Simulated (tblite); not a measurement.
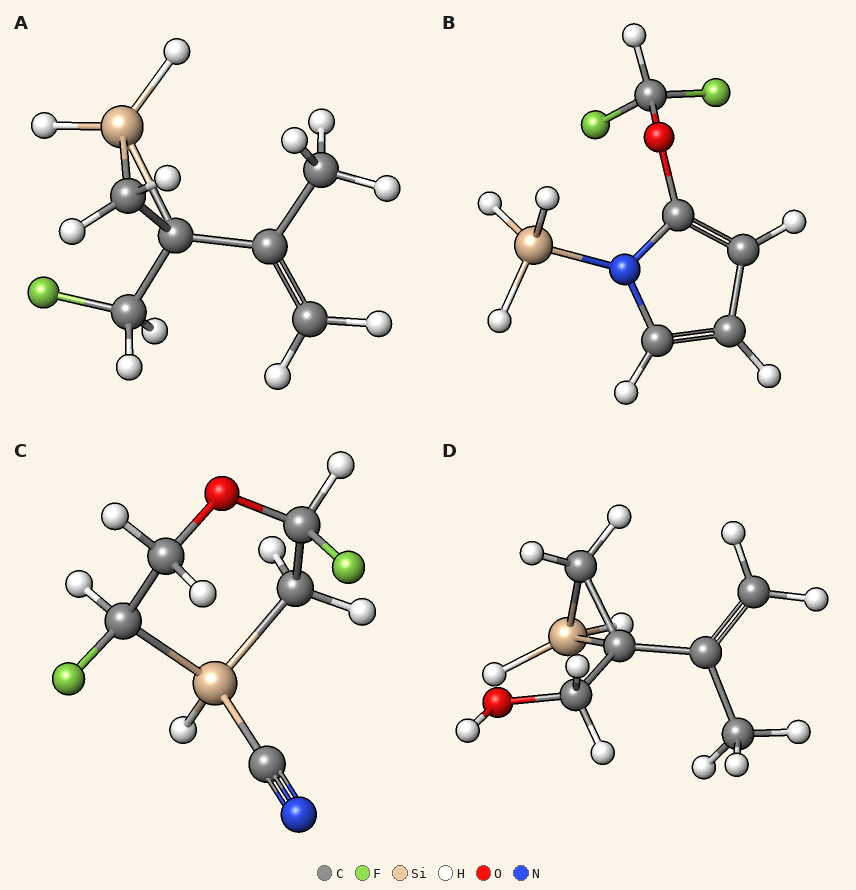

Simulated data, not a measurement (program: tblite).

Match each picture to its SMILES.
(1) FC(F)Oc1cccn1[SiH3]
(2) N#C[Si@@H]1C[C@H](F)OC[C@@H]1F
(3) C=C(C)[C@@]1(CF)C[SiH2]1
(4) C=C(C)[C@@]1(CO)C[SiH2]1

Answer. A is (3), B is (1), C is (2), D is (4).

Run times: 4 timed runs behind this (inputs of 17 to 20 atoms) took 1.1 to 1.4 s of wall time each, on one thread of Arm Neoverse N1. The hosts were shared, so the times are rough.
